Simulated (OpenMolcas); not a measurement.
# Frequency calculation, with input and output: C2H6AlN (part 1 of 2)

C2H6AlN, SMILES CC#[N+][AlH3-], computed with HF/3-21G, RHF (OpenMolcas 26.06).

The run did not end well. The geometry comes from this level: PBE0-D4/def2-TZVP.

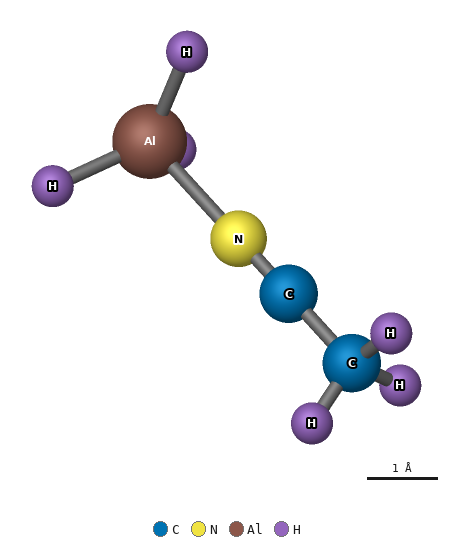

**Figure 1.** The structure as given in the input (ball-and-stick view, seen at an oblique angle). Sticks mark near contacts.

The input:
```
* C2H6AlN Hartree-Fock

&GATEWAY
 BasLib
 $CurrDir
 Coord
 10
 bohr
 C     -1.88878126     2.91830405    -2.29904080
 C     -0.65101065     1.00816889    -0.80199977
 N      0.33126899    -0.50587968     0.38550413
 Al     2.07794285    -3.17908626     2.49047006
 H     -2.83251049     4.26794645    -1.05824663
 H     -3.28509990     2.03542401    -3.53322094
 H     -0.49340749     3.90984335    -3.44875018
 H      1.01686163    -5.65235981     1.11229280
 H      0.92785553    -2.48895828     5.20052629
 H      4.95353909    -2.40996773     1.95813421
 Basis
 3-21G
 Group
 NoSym
>>> EXPORT MOLCAS_MAXITER=50
>>> Do While

&SEWARD

&SCF
 PrOrbitals
 0

&SLAPAF
>>> EndDo
>>> COPY $Project.Opt.xyz $CurrDir/final.xyz
>>> COPY $Project.slapaf.h5 $CurrDir/final.slapaf.h5

&MCKINLEY

&MCLR
 Thermochemistry
 3
 1.0
 298.15
 End of PT
```

Run on 1 thread of Intel Xeon @ 2.90GHz (Ice Lake), 64 GiB of memory available, shared host.

Launch command:
```bash
export MOLCAS_MEM=1860
pymolcas job.inp > job.log
```

Log:
```
--- Start Module: gateway ---

                                              &GATEWAY

                       available to each process: 1.9 GB of memory, 1 thread

 Basis Set     1 Label: C.3-21G
 Basis set is read from library:.
 basistype.tbl is not found

 Basis Set     2 Label: N.3-21G
 Basis set is read from library:.
 basistype.tbl is not found

 Basis Set     3 Label: AL.3-21G
 Basis set is read from library:.
 basistype.tbl is not found

 Basis Set     4 Label: H.3-21G
 Basis set is read from library:.
 basistype.tbl is not found

++    Symmetry information:
      ---------------------

                    Character Table for C1

                             E
                    a        1  x, y, xy, Rz, z, xz, Ry, yz, Rx, I
--

++    Basis set information:
      ----------------------

      Basis set label: C.3-21G.........

      Electronic valence basis set:
      ------------------
      Associated Effective Charge   6.000000 au
      Associated Actual Charge      6.000000 au
      Nuclear Model: Point charge

      Shell  nPrim  nBasis  Cartesian Spherical Contaminant
         s       6       3        X
         p       3       2        X

      Basis set label: N.3-21G.........

      Electronic valence basis set:
      ------------------
      Associated Effective Charge   7.000000 au
      Associated Actual Charge      7.000000 au
      Nuclear Model: Point charge

      Shell  nPrim  nBasis  Cartesian Spherical Contaminant
         s       6       3        X
         p       3       2        X

      Basis set label: AL.3-21G.........

      Electronic valence basis set:
      ------------------
      Associated Effective Charge  13.000000 au
      Associated Actual Charge     13.000000 au
      Nuclear Model: Point charge

      Shell  nPrim  nBasis  Cartesian Spherical Contaminant
         s       9       4        X
         p       6       3        X

      Basis set label: H.3-21G.........

      Electronic valence basis set:
      ------------------
      Associated Effective Charge   1.000000 au
      Associated Actual Charge      1.000000 au
      Nuclear Model: Point charge

      Shell  nPrim  nBasis  Cartesian Spherical Contaminant
         s       3       2        X
--

++    Molecular structure info:
      -------------------------

                    ************************************************
                    **** Cartesian Coordinates / bohr, angstrom ****
                    ************************************************

     Center  Label                x              y              z                     x              y              z
        1      C1              -1.888781       2.918304      -2.299041             -0.999500       1.544300      -1.216600
        2      C2              -0.651011       1.008169      -0.802000             -0.344500       0.533500      -0.424400
        3      N3               0.331269      -0.505880       0.385504              0.175300      -0.267700       0.204000
        4      AL4              2.077943      -3.179086       2.490470              1.099600      -1.682300       1.317900
        5      H5              -2.832510       4.267946      -1.058247             -1.498900       2.258500      -0.560000
        6      H6              -3.285100       2.035424      -3.533221             -1.738400       1.077100      -1.869700
        7      H7              -0.493407       3.909843      -3.448750             -0.261100       2.069000      -1.825000
        8      H8               1.016862      -5.652360       1.112293              0.538100      -2.991100       0.588600
        9      H9               0.927856      -2.488958       5.200526              0.491000      -1.317100       2.752000
       10      H10              4.953539      -2.409968       1.958134              2.621300      -1.275300       1.036200

                    ***************************************
                    *    InterNuclear Distances / bohr    *
                    ***************************************

               1 C1            2 C2            3 N3            4 AL4           5 H5            6 H6
    1 C1       0.000000
    2 C2       2.724303        0.000000
    3 N3       4.884715        2.160412        0.000000
    4 AL4      8.709333        5.985036        3.824629        0.000000
    5 H5       2.061972        3.930745        5.906211        9.600221        0.000000
    6 H6       2.062131        3.931062        5.907009        9.604072        3.363702        0.000000
    7 H7       2.062050        3.930629        5.905947        9.598912        3.363651        3.363648
    8 H8       9.671413        7.128040        5.242568        3.023632       10.860082        9.959402
    9 H9       9.665166        7.124117        5.241465        3.023803        9.948284       10.700344
   10 H10      9.660816        7.121304        5.240620        3.023901       10.691850       10.853187

               7 H7            8 H8            9 H9           10 H10
    7 H7       0.000000
    8 H8      10.701390        0.000000
    9 H9      10.852402        5.169979        0.000000
   10 H10      9.942014        5.169718        5.169669        0.000000

                    *******************************************
                    *    InterNuclear Distances / angstrom    *
                    *******************************************

               1 C1            2 C2            3 N3            4 AL4           5 H5            6 H6
    1 C1       0.000000
    2 C2       1.441639        0.000000
    3 N3       2.584880        1.143241        0.000000
    4 AL4      4.608781        3.167144        2.023906        0.000000
    5 H5       1.091149        2.080061        3.125432        5.080218        0.000000
    6 H6       1.091233        2.080228        3.125855        5.082256        1.779994        0.000000
    7 H7       1.091190        2.079999        3.125292        5.079525        1.779967        1.779966
    8 H8       5.117892        3.771996        2.774247        1.600037        5.746908        5.270289
    9 H9       5.114586        3.769920        2.773664        1.600127        5.264405        5.662378
   10 H10      5.112284        3.768432        2.773217        1.600180        5.657883        5.743259

               7 H7            8 H8            9 H9           10 H10
    7 H7       0.000000
    8 H8       5.662932        0.000000
    9 H9       5.742844        2.735835        0.000000
   10 H10      5.261087        2.735697        2.735671        0.000000

                    **************************************
                    *    Valence Bond Angles / degree    *
                    **************************************
                          Atom centers                 Phi
                      2 C2       1 C1       5 H5       109.65
                      2 C2       1 C1       6 H6       109.65
                      2 C2       1 C1       7 H7       109.64
                      5 H5       1 C1       6 H6       109.30
                      5 H5       1 C1       7 H7       109.30
                      6 H6       1 C1       7 H7       109.29
                      1 C1       2 C2       3 N3       179.97

           ***************************************************************
           *              Valence Dihedral Angles / degree               *
           ***************************************************************
                    Atom centers                       Phi1     Phi2     Theta
           3 N3       2 C2       1 C1       5 H5        179.97   109.65   -69.97
           3 N3       2 C2       1 C1       6 H6        179.97   109.65   170.02
           3 N3       2 C2       1 C1       7 H7        179.97   109.64    50.03
--

            Nuclear Potential Energy            131.58428360 au

--- Stop Module: gateway /rc=_RC_ALL_IS_WELL_ ---

>>> EXPORT MOLCAS_MAXITER = 50

--- Start Module: seward ---

                                              &SEWARD

                       available to each process: 1.9 GB of memory, 1 thread

               SEWARD will generate:
                  Multipole Moment integrals up to order  2
                  Kinetic Energy integrals
                  Nuclear Attraction integrals (point charge)
                  One-Electron Hamiltonian integrals
                  Velocity integrals
                  Orbital angular momentum around (  0.4296  -0.6488   0.5014 )
                  Velocity quadrupole around (  0.4296  -0.6488   0.5014 )
                  Two-Electron Repulsion integrals

                   Integrals are discarded if absolute value <: 1.00E-14
                   Integral cutoff threshold is set to       <: 1.00E-16

            Nuclear Potential Energy            131.58428360 au

      Basis set specifications :
      Symmetry species         a
      Basis functions           52

--- Stop Module: seward /rc=_RC_ALL_IS_WELL_ ---
--- Module seward spent 1 second ---

--- Start Module: scf ---

                                                &SCF

                       available to each process: 1.9 GB of memory, 1 thread

++    Input section:
      --------------

      Header of the integral files:

      Cartesian coordinates in angstrom:
      -----------------------------------------------------
      No.  Label        X            Y            Z
      -----------------------------------------------------
       1   C1        -0.99950000   1.54430000  -1.21660000
       2   C2        -0.34450000   0.53350000  -0.42440000
       3   N3         0.17530000  -0.26770000   0.20400000
       4   AL4        1.09960000  -1.68230000   1.31790000
       5   H5        -1.49890000   2.25850000  -0.56000000
       6   H6        -1.73840000   1.07710000  -1.86970000
       7   H7        -0.26110000   2.06900000  -1.82500000
       8   H8         0.53810000  -2.99110000   0.58860000
       9   H9         0.49100000  -1.31710000   2.75200000
      10   H10        2.62130000  -1.27530000   1.03620000
      -----------------------------------------------------
      Nuclear repulsion energy =  131.58428360
--

++    Orbital specifications:
      -----------------------

      Symmetry species               1
                                     a
      Frozen orbitals                0
      Occupied orbitals             19
      Secondary orbitals            33
      Deleted orbitals               0
      Total number of orbitals      52
      Number of basis functions     52
--

      Molecular charge                           0.000

++    Optimization specifications:
      ----------------------------
```

The OpenMolcas run behind this (10 atoms in its input) lasted 3.3 s of wall time on one thread of Intel Xeon Platinum 8375C (Ice Lake). The machine was shared with other jobs, which can slow a run.
